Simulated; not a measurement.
# Dielectric response of BaS (110) films, part 4 of 5

Wanted: ε of rocksalt BaS (110) by finite fields on slabs, and the band edges against the vacuum where run.

Plane-wave DFT, PBE, built-in PAW (the session's first sound run).

So far, gap on the k-mesh (eV): step 2 (relaxing the film, 10 atoms, units 5) 1.71; step 11 (single point on the relaxed film, 16 atoms, units 8) 1.85; step 12 (atoms held, 16 atoms, units 8, field 0.1 V/Å) 1.68; step 13 (single point, 16 atoms, units 8, field -0.1 V/Å) 1.68; step 15 (relaxing the film, 24 atoms, units 12) 1.76.

**17. Single point on the relaxed film, 24 atoms, units 12**

The next thickness, treated alike, so that differences show the interior and the faces cancel.

Contents of input.yaml:

```yaml
crystal:
  lattice:
    - [4.51841233, 0.0, 0.0]
    - [0.0, 6.39, 0.0]
    - [0.0, 0.0, 42.8512678248]
  atoms:
    - { symbol: Ba, position: [0.5, 0.5, 0.2102245035] }
    - { symbol: S, position: [0.5, 0.0, 0.2100888802] }
    - { symbol: Ba, position: [0.0, 0.0, 0.2585085331] }
    - { symbol: S, position: [0.0, 0.5, 0.2580435181] }
    - { symbol: Ba, position: [0.5, 0.5, 0.3140888775] }
    - { symbol: S, position: [0.5, 0.0, 0.3145927633] }
    - { symbol: Ba, position: [0.0, 0.0, 0.3666307916] }
    - { symbol: S, position: [0.0, 0.5, 0.3661959152] }
    - { symbol: Ba, position: [0.5, 0.5, 0.4201207556] }
    - { symbol: S, position: [0.5, 0.0, 0.4204598835] }
    - { symbol: Ba, position: [0.0, 0.0, 0.4733783732] }
    - { symbol: S, position: [0.0, 0.5, 0.4730885971] }
    - { symbol: Ba, position: [0.5, 0.5, 0.5266216263] }
    - { symbol: S, position: [0.5, 0.0, 0.5269114031] }
    - { symbol: Ba, position: [0.0, 0.0, 0.5798792438] }
    - { symbol: S, position: [0.0, 0.5, 0.5795401171] }
    - { symbol: Ba, position: [0.5, 0.5, 0.6333692081] }
    - { symbol: S, position: [0.5, 0.0, 0.6338040853] }
    - { symbol: Ba, position: [0.0, 0.0, 0.685911122] }
    - { symbol: S, position: [0.0, 0.5, 0.685407237] }
    - { symbol: Ba, position: [0.5, 0.5, 0.7414914667] }
    - { symbol: S, position: [0.5, 0.0, 0.7419564825] }
    - { symbol: Ba, position: [0.0, 0.0, 0.7897754964] }
    - { symbol: S, position: [0.0, 0.5, 0.7899111199] }
kpoints:
  mp_grid: { grid: [6, 4, 1] }
hamiltonian:
  xc: pbe
scf:
  occupations: { method: fixed }
  convergence: { dr2_threshold: 1.0e-09 }
efield:
  axis: 3
  dipole_correction: true
  ramp_position: 0.97
  ramp_width: 0.06
output:
  eigenvalues: true
  dos: { projected: true, e_range: [-7, 7] }
  write_potential: true
  write_density: true
  volumetric_format: npy
checkpoint:
  write: end12.run
  compress: false
  write_wavefunctions: false
```

Started as:

```bash
$ dft run input.yaml --threads 4 --pin off --max-ram 8192MiB --backend cpu --events-out ev --progress --plain --runs-dir out
```

Numbers of over 12 decimals in the logs are rounded to 6 here.

The program printed:

```text
[...]
Crystal: 24 atoms, lattice volume = 1237.230 Å³
Basis set: ecut = 420 eV, 24165 PW (Γ)
Bands: 120, of which v1, the nominal top of the filled ones, is band 96 counted from 1 (95 counted from 0)
Symmetry: 4 space group operations
k-points: 12 of 24
[...]
k-point 0: bands = [... 92 lower, 2.3518, 2.3519, 2.5817, 2.5832, 4.3676, 4.6272, 4.9081, 4.9148, ... 20 higher]
  k-point 1: bands = [... 92 lower, 2.2092, 2.2101, 2.5237, 2.5247, 4.5266, 4.7545, 5.0542, 5.0598, ... 20 higher]
  k-point 2: bands = [... 92 lower, 2.1596, 2.1596, 2.4703, 2.4703, 4.8859, 4.8859, 5.2124, 5.2124, ... 20 higher]
  k-point 11: bands = [... 92 lower, 2.0332, 2.0332, 2.2885, 2.2885, 5.7704, 5.7704, 6.3438, 6.3438, ... 20 higher]
[key lines of the parts left out:]
SCF converged after 9 iterations
Free energy (F): -82267.992432 eV
Fermi energy:    2.583249 eV
Dipole field:    D = -0.000000 V/Å  (p = -0.000002 e·Å, saw-weighted, corrected)
Work function:   Φ+ = 3.8482 eV   Φ− = 3.8482 eV
```

Run time: 97 s. Hardware: 4 threads of Arm Neoverse V1, shared host; peak memory 3.8 GiB.

Running mean over 2.259 Å of the planar mean; the ramp of the sawtooth is left out. Electron's electrostatic potential energy less the highest filled level against z:

```csv
z (Å),electron's electrostatic potential energy less the highest filled level (eV)
5,3.84
10,-3.19
15,-2.56
20,-2.47
25,-2.48
30,-2.19
35,0.739
```

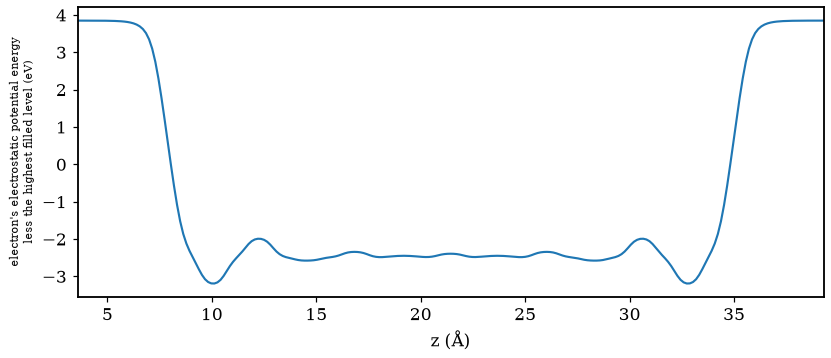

Electron's electrostatic potential energy less the highest filled level against z.

The gap is 1.76 eV, with the valence edge 3.85 eV and the conduction edge 2.09 eV under the upper vacuum level.

**18. Atoms held, 24 atoms, units 12, field 0.1 V/Å**

input.yaml: that of step 17 with these lines changed.

```diff
@@ -36,3 +36,3 @@
   occupations: { method: fixed }
-  convergence: { dr2_threshold: 1.0e-09 }
+  convergence: { dr2_threshold: 1.0e-10 }
 efield:
@@ -42,5 +42,4 @@
   ramp_width: 0.06
+  amplitude: 0.1
 output:
-  eigenvalues: true
-  dos: { projected: true, e_range: [-7, 7] }
   write_potential: true
@@ -48,5 +47 @@
   volumetric_format: npy
-checkpoint:
-  write: end12.run
-  compress: false
-  write_wavefunctions: false
```

The program printed:

```text
[...]
Crystal: 24 atoms, lattice volume = 1237.230 Å³
Basis set: ecut = 420 eV, 24165 PW (Γ)
Bands: 120, of which v1, the nominal top of the filled ones, is band 96 counted from 1 (95 counted from 0)
Symmetry: 4 space group operations
k-points: 12 of 24
[...]
k-point 0: bands = [... 92 lower, 2.3396, 2.4847, 2.6038, 2.8266, 4.3096, 4.5686, 4.6454, 5.0281, ... 20 higher]
  k-point 1: bands = [... 92 lower, 2.0510, 2.2813, 2.4408, 2.7684, 4.4609, 4.7169, 4.7701, 5.1294, ... 20 higher]
  k-point 2: bands = [... 92 lower, 1.9443, 2.2274, 2.3909, 2.7144, 4.7192, 4.8822, 5.0063, 5.2406, ... 20 higher]
  k-point 11: bands = [... 92 lower, 1.7922, 2.0298, 2.2771, 2.5463, 5.4748, 6.0628, 6.1727, 6.2009, ... 20 higher]
[key lines of the parts left out:]
SCF converged after 13 iterations
Free energy (F): -82268.010323 eV
Fermi energy:    2.826622 eV
Dipole field:    D = 0.052336 V/Å  (p = 0.357837 e·Å, saw-weighted, corrected)
```

Run time: 1.8 min. Hardware: 4 threads; peak memory 3.8 GiB.

The dipole is 0.358 e·Å, and the gap on the mesh 1.444 eV.

**19. Single point, 24 atoms, units 12, field -0.1 V/Å**

input.yaml: that of step 18 with these lines changed.

```diff
@@ -42,3 +42,3 @@
   ramp_width: 0.06
-  amplitude: 0.1
+  amplitude: -0.1
 output:
```

The program printed:

```text
[...]
Crystal: 24 atoms, lattice volume = 1237.230 Å³
Basis set: ecut = 420 eV, 24165 PW (Γ)
Bands: 120, of which v1, the nominal top of the filled ones, is band 96 counted from 1 (95 counted from 0)
Symmetry: 4 space group operations
k-points: 12 of 24
[...]
k-point 0: bands = [... 92 lower, 2.3396, 2.4847, 2.6038, 2.8266, 4.3096, 4.5687, 4.6454, 5.0281, ... 20 higher]
  k-point 1: bands = [... 92 lower, 2.0510, 2.2813, 2.4408, 2.7684, 4.4609, 4.7169, 4.7701, 5.1294, ... 20 higher]
  k-point 2: bands = [... 92 lower, 1.9443, 2.2274, 2.3909, 2.7144, 4.7192, 4.8822, 5.0063, 5.2406, ... 20 higher]
  k-point 11: bands = [... 92 lower, 1.7922, 2.0299, 2.2771, 2.5462, 5.4747, 6.0628, 6.1727, 6.2009, ... 20 higher]
[key lines of the parts left out:]
SCF converged after 13 iterations
Free energy (F): -82268.010323 eV
Fermi energy:    2.826605 eV
Dipole field:    D = -0.052335 V/Å  (p = -0.357835 e·Å, saw-weighted, corrected)
```

Wall time 1.8 min (4 threads); peak memory 3.8 GiB; 7 min of CPU time.

The dipole is -0.358 e·Å, and the gap on the mesh 1.444 eV.

**20. Response with the atoms held, 24 atoms, units 12**

This step: plane-wave DFT, PBE, built-in PAW; response to a field along the normal, atoms held.

Local field over the applied field, running mean. From the potentials at -0.1 and 0.1 V/Å; running mean over 2.259 Å, taken twice. Table of local field over applied field by z:

```csv
z (Å),local field over applied field
6,0.909
8,0.445
10,0.152
12,0.229
14,0.202
16,0.209
18,0.211
20,0.208
22,0.211
24,0.206
26,0.215
28,0.197
30,0.227
32,0.180
34,0.247
36,0.759
38,0.983
```

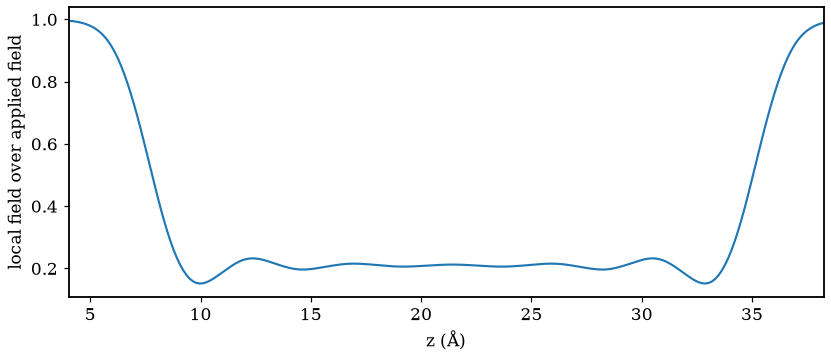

Local field over applied field, plotted against z.

The induced dipole is that of a conductor 22.43 Å thick.

**21. Field on, atoms free, 24 atoms, units 12, field 0.05 V/Å**

This step: plane-wave DFT, PBE, built-in PAW.

The same pair of relaxations in the field for this thickness.

input.yaml: that of step 19 with these lines changed.

```diff
@@ -42,3 +42,6 @@
   ramp_width: 0.06
-  amplitude: -0.1
+  amplitude: 0.05
+relax:
+  f_tol: 0.0006
+  max_steps: 70
 output:
```

The program printed:

```text
[...]
Crystal: 24 atoms, lattice volume = 1237.230 Å³
Basis set: ecut = 420 eV, 24165 PW (Γ), exchange–correlation on 64×90×576 points (8 copies of the dense FFT grid, shifted against one another)
Bands: 120, of which v1, the nominal top of the filled ones, is band 96 counted from 1 (95 counted from 0)
Symmetry: 4 space group operations
k-points: 12 of 24
[...]
- { symbol: S, position: [0.0, 0.5, 0.579472] }
    - { symbol: Ba, position: [0.5, 0.5, 0.633403] }
    - { symbol: S, position: [0.5, 0.0, 0.633773] }
    - { symbol: Ba, position: [0.0, 0.0, 0.686000] }
    - { symbol: S, position: [0.0, 0.5, 0.685313] }
    - { symbol: Ba, position: [0.5, 0.5, 0.741492] }
    - { symbol: S, position: [0.5, 0.0, 0.741965] }
    - { symbol: Ba, position: [0.0, 0.0, 0.789884] }
    - { symbol: S, position: [0.0, 0.5, 0.789777] }
[key lines of the parts left out:]
SCF converged after 5 iterations
Free energy (F): -82267.997181 eV
Fermi energy:    2.617178 eV
Dipole field:    D = 0.031161 V/Å  (p = 0.213062 e·Å, saw-weighted, corrected)
```

It took 4 min on 4 threads; peak memory 3.3 GiB; 16 min of CPU time.

Relaxation path:

```csv
step,energy less that of the first step (eV),largest force component (eV/Å)
1,0.0000,0.0280
2,-0.0001,0.0316
3,-0.0009,0.0008
4,-0.0009,0.0004
```

The run keeps the 4 symmetry operations that it works with, so distortions that break them were not tested.

Final coordinates:

```xyz
24
Lattice="4.5184 0.0000 0.0000 0.0000 6.3900 0.0000 0.0000 0.0000 42.8513" Properties=species:S:1:pos:R:3
Ba    2.2592    3.1950    9.0131
S     2.2592    0.0000    8.9968
Ba    0.0000    0.0000   11.0775
S     0.0000    3.1950   11.0579
Ba    2.2592    3.1950   13.4630
S     2.2592    0.0000   13.4768
Ba    0.0000    0.0000   15.7123
S     0.0000    3.1950   15.6907
Ba    2.2592    3.1950   18.0057
S     2.2592    0.0000   18.0145
Ba    0.0000    0.0000   20.2873
S     0.0000    3.1950   20.2703
Ba    2.2592    3.1950   22.5687
S     2.2592    0.0000   22.5767
Ba    0.0000    0.0000   24.8516
S     0.0000    3.1950   24.8311
Ba    2.2592    3.1950   27.1421
S     2.2592    0.0000   27.1580
Ba    0.0000    0.0000   29.3960
S     0.0000    3.1950   29.3665
Ba    2.2592    3.1950   31.7739
S     2.2592    0.0000   31.7941
Ba    0.0000    0.0000   33.8475
S     0.0000    3.1950   33.8429
```

The relaxation took 4 steps and lowered the energy by 8.5e-4 eV; the largest force on the free atoms ends at 4.2e-4 eV/Å.

The dipole is 0.213 e·Å, and the gap on the mesh 1.724 eV.

**22. Field on, atoms free, 24 atoms, units 12, field -0.05 V/Å**

The opposite sign, again from the field-free geometry; the difference of the two cancels what relaxes without a field.

input.yaml: that of step 21 with these lines changed.

```diff
@@ -42,3 +42,3 @@
   ramp_width: 0.06
-  amplitude: 0.05
+  amplitude: -0.05
 relax:
```

The program printed:

```text
[...]
Crystal: 24 atoms, lattice volume = 1237.230 Å³
Basis set: ecut = 420 eV, 24165 PW (Γ), exchange–correlation on 64×90×576 points (8 copies of the dense FFT grid, shifted against one another)
Bands: 120, of which v1, the nominal top of the filled ones, is band 96 counted from 1 (95 counted from 0)
Symmetry: 4 space group operations
k-points: 12 of 24
[...]
- { symbol: S, position: [0.0, 0.5, 0.579603] }
    - { symbol: Ba, position: [0.5, 0.5, 0.633329] }
    - { symbol: S, position: [0.5, 0.0, 0.633833] }
    - { symbol: Ba, position: [0.0, 0.0, 0.685820] }
    - { symbol: S, position: [0.0, 0.5, 0.685497] }
    - { symbol: Ba, position: [0.5, 0.5, 0.741489] }
    - { symbol: S, position: [0.5, 0.0, 0.741946] }
    - { symbol: Ba, position: [0.0, 0.0, 0.789666] }
    - { symbol: S, position: [0.0, 0.5, 0.790045] }
[key lines of the parts left out:]
SCF converged after 5 iterations
Free energy (F): -82267.997181 eV
Fermi energy:    2.617178 eV
Dipole field:    D = -0.031161 V/Å  (p = -0.213062 e·Å, saw-weighted, corrected)
```

Elapsed: 4 min, on 4 threads; peak memory 3.3 GiB.

Relaxation path:

```csv
step,energy less that of the first step (eV),largest force component (eV/Å)
1,0.0000,0.0280
2,-0.0001,0.0316
3,-0.0009,0.0008
4,-0.0009,0.0004
```

The run keeps the 4 symmetry operations that it works with, so distortions that break them were not tested.

The relaxed structure:

```cif
data_structure
_symmetry_space_group_name_H-M 'P 1'
_symmetry_Int_Tables_number 1
_cell_length_a 4.5184
_cell_length_b 6.3900
_cell_length_c 42.8513
_cell_angle_alpha 90.000
_cell_angle_beta 90.000
_cell_angle_gamma 90.000
_cell_volume 1237.23
loop_
_atom_site_label
_atom_site_type_symbol
_atom_site_fract_x
_atom_site_fract_y
_atom_site_fract_z
_atom_site_occupancy
Ba1 Ba 0.50000 0.50000 0.21012 1
S2 S 0.50000 0.00000 0.21022 1
Ba3 Ba 0.00000 0.00000 0.25851 1
S4 S 0.00000 0.50000 0.25803 1
Ba5 Ba 0.50000 0.50000 0.31400 1
S6 S 0.50000 0.00000 0.31469 1
Ba7 Ba 0.00000 0.00000 0.36660 1
S8 S 0.00000 0.50000 0.36623 1
Ba9 Ba 0.50000 0.50000 0.42005 1
S10 S 0.50000 0.00000 0.42053 1
Ba11 Ba 0.00000 0.00000 0.47333 1
S12 S 0.00000 0.50000 0.47314 1
Ba13 Ba 0.50000 0.50000 0.52656 1
S14 S 0.50000 0.00000 0.52696 1
Ba15 Ba 0.00000 0.00000 0.57981 1
S16 S 0.00000 0.50000 0.57960 1
Ba17 Ba 0.50000 0.50000 0.63333 1
S18 S 0.50000 0.00000 0.63383 1
Ba19 Ba 0.00000 0.00000 0.68582 1
S20 S 0.00000 0.50000 0.68550 1
Ba21 Ba 0.50000 0.50000 0.74149 1
S22 S 0.50000 0.00000 0.74195 1
Ba23 Ba 0.00000 0.00000 0.78967 1
S24 S 0.00000 0.50000 0.79005 1
```

The relaxation took 4 steps and lowered the energy by 8.5e-4 eV; the largest force on the free atoms ends at 4.2e-4 eV/Å.

The dipole is -0.213 e·Å, and the gap on the mesh 1.724 eV.

**23. Response with the atoms relaxed, 24 atoms, units 12**

This step: plane-wave DFT, PBE, built-in PAW; response to a field along the normal, atoms relaxed.

Numbers from this step:

| Item | Value |
| --- | --- |
| equivalent conductor thickness p/(ε₀AE) | 26.71 Å |
| inner field over outer field | 0.07863 |
| local ε in the middle | 12.72 |

The local field over applied field oscillates, so the rows of the table below give means over windows of 4.61 Å about each position, cut where the curve ends. Its maxima inside the range that stand out by 2 % of the span (Å: value): 11.8: 0.193, 16.4: 0.116, 21.4: 0.0826, 26.5: 0.116, 31.1: 0.193. Its minima: 9.7: -0.0616, 14.0: -0.0165, 18.7: 0.0348, 24.1: 0.0348, 28.9: -0.0165, 33.2: -0.0616.

Local field over the applied field, running mean. From the potentials at -0.05 and 0.05 V/Å; running mean over 2.259 Å, taken twice. Table of local field over applied field by z; means over each step:

```csv
z (Å),local field over applied field
6.32,0.704
10.93,0.0722
15.54,0.0584
20.15,0.0628
24.76,0.0673
29.37,0.0756
33.98,0.199
```

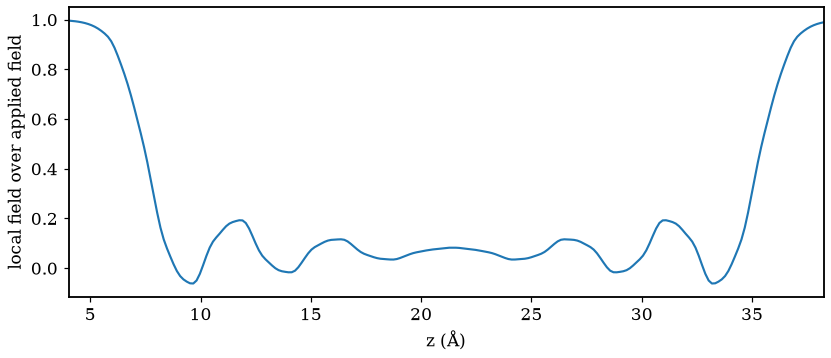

Local field over applied field, plotted against z.

The induced dipole is that of a conductor 26.71 Å thick.

**24. Electronic ε from the series**

This step: plane-wave DFT, PBE, built-in PAW; permittivity from the thickness series, atoms held.

Each added layer adds t(1 − 1/ε) to the dipole term, so the slope against thickness gives ε without a choice of where the film ends.

Numbers from this step:

```yaml
slope: 0.7901
intercept_of_the_fit: 2.796 Å
eps_of_the_interior: 4.763
```

The equivalent conductor thickness by distance between the outer atoms:

```csv
distance between the outer atoms (Å),equivalent conductor thickness (Å)
8.89,9.82
15.71,15.2
24.85,22.4
```

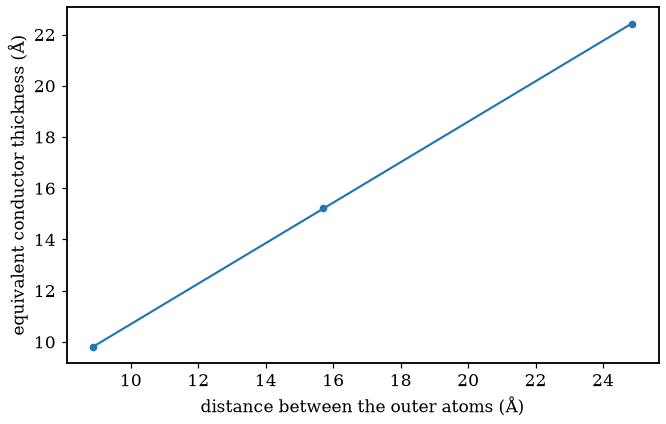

Equivalent conductor thickness, plotted against distance between the outer atoms.

By hand, from the thinnest and the thickest film: slope = (22.426 − 9.820) / (24.846 − 8.891) = 0.790, so ε = 1/(1 − 0.790) = 4.76.

**25. Static ε from the series**

This step: plane-wave DFT, PBE, built-in PAW; permittivity from the thickness series, atoms relaxed.

The same fit for the relaxed films. The nearer its slope lies to 1, the more ε hangs on small errors.

This step gave:

```yaml
slope: 0.9199
intercept_of_the_fit: 3.847 Å
eps_of_the_interior: 12.48
```

The equivalent conductor thickness by distance between the outer atoms:

```csv
distance between the outer atoms (Å),equivalent conductor thickness (Å)
8.89,12.0
24.85,26.7
```

By hand, from the thinnest and the thickest film: slope = (26.706 − 12.025) / (24.851 − 8.891) = 0.920, so ε = 1/(1 − 0.920) = 12.5. One nm of such a film has the capacitance of 3.9/12.5 = 0.31 nm of SiO₂ (its equivalent oxide thickness).

**26. The bulk crystal**

This step: plane-wave DFT, PBE, built-in PAW.

System of this step: rocksalt BaS. The structure is cubic, space group Fm-3m (No. 225). Conventional cell: a = 6.390 Å, b = 6.390 Å, c = 6.390 Å, α = 90.00°, β = 90.00°, γ = 90.00°. Ba has 6 S at 3.19 Å nearest. Nearest to S lie 6 Ba at 3.19 Å. Farther neighbours and most contacts between anions are not listed.

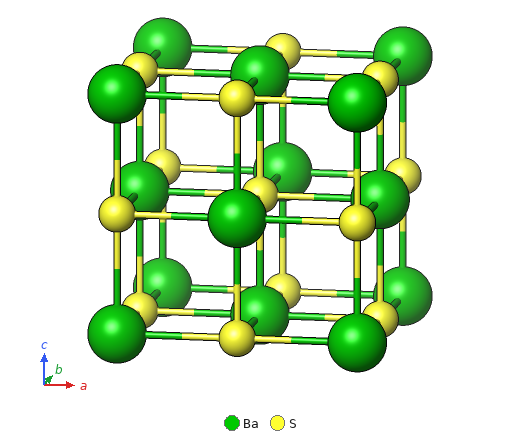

The cell of this step (barium green, sulfur yellow). Some periodic images of atoms are drawn too.

Band edges are better read in the bulk than in a thin slab, where confinement and surface states shift them. The bulk run gives them against its mean potential.

Contents of input.yaml:

```yaml
crystal:
  lattice:
    - [0.0, 3.195, 3.195]
    - [3.195, 0.0, 3.195]
    - [3.195, 3.195, 0.0]
  atoms:
    - { symbol: Ba, position: [0.0, 0.0, 0.0] }
    - { symbol: S, position: [0.5, 0.5, 0.5] }
kpoints:
  mp_grid: { grid: [8, 8, 8] }
  band_path: { path: [VBM, CBM], npoints: 1 }
hamiltonian:
  xc: pbe
scf:
  occupations: { method: fixed }
  convergence: { dr2_threshold: 1.0e-09 }
output:
  eigenvalues: true
checkpoint:
  write: bulk.run
  compress: false
  write_wavefunctions: false
```

The program printed:

```text
[...]
Crystal: 2 atoms, lattice volume = 65.229 Å³
Basis set: ecut = 420 eV, 1243 PW (Γ)
Bands: 12, of which v1, the nominal top of the filled ones, is band 8 counted from 1 (7 counted from 0)
Symmetry: 48 space group operations
[...]
k-points: 29 of 512
[...]
SCF iter   1: F=—  HF=-6855.861789 eV  |F-HF|=—  |Δ(HF+E_count)|=         —  Δρ=6.66e-4  dr2=6.88e-4  ethr=1.77e-3  ⟨swp⟩=5.6  Hψ=2079  notcnv=0  defer=45
[...]
SCF iter   7: F=-6855.861337 eV  HF=-6855.861337 eV  |F-HF|=1.14e-10  |Δ(HF+E_count)|=  4.00e-10  Δρ=3.30e-7  dr2=1.52e-10  ethr=6.25e-12  ⟨swp⟩=2.8  Hψ=667  notcnv=0
SCF 1 converged in 7 iterations: F = -6855.861337 eV  dr2 = 1.52e-10
[...]
SCF converged after 7 iterations
Free energy (F): -6855.861337 eV
[...]
Internal energy: -6855.861337 eV  (E = F + TS)
E sigma→0 (E₀):  -6855.861337 eV
Fermi energy:    5.779247 eV
[...]
--- Band table (eV; the first three rows and the last of 29) ---
  k-point 0: bands = [... 4 lower, -4.5086, 5.7792, 5.7792, 5.7792, 9.4629, 9.7453, 9.7453, 9.7453]
  k-point 1: bands = [... 4 lower, -4.1827, 5.3926, 5.5876, 5.5876, 9.7157, 9.9653, 9.9653, 10.0556]
  k-point 2: bands = [... 4 lower, -3.7193, 4.6856, 5.2020, 5.2020, 9.9035, 10.5848, 10.5848, 11.2405]
  k-point 28: bands = [... 4 lower, -3.8667, 4.7233, 5.3555, 5.3555, 10.0752, 10.0752, 12.1402, 12.6953]
```

Run time: 1.1 s. Hardware: 4 threads; peak memory 0.32 GiB; 3.4 s of CPU time.

Numbers from this step:

| Quantity | Value |
| --- | --- |
| gap on the k-mesh | 2.208 eV |
| gap along the path | 2.208 eV |
| smallest direct gap along the path | 2.313 eV |
| gap, the smaller of path and mesh | 2.208 eV |

The gap is 2.21 eV.

[end of part 4 of 5]

[Logs are printed without paths, hosts, clocks, repeated set-up lines and the standing remarks that a program may print on its own settings, such as how far it seeks lower states.]

[Hosts, paths, dates, database ids (printed as entryN), source tags and the programs' standing remarks are cut or masked in the printed files.]

[Maps of the electrostatic potential energy from the program leave out the sawtooth potential of an applied field or a dipole correction, so their vacuum need not be flat; planar profiles and work functions include it.]
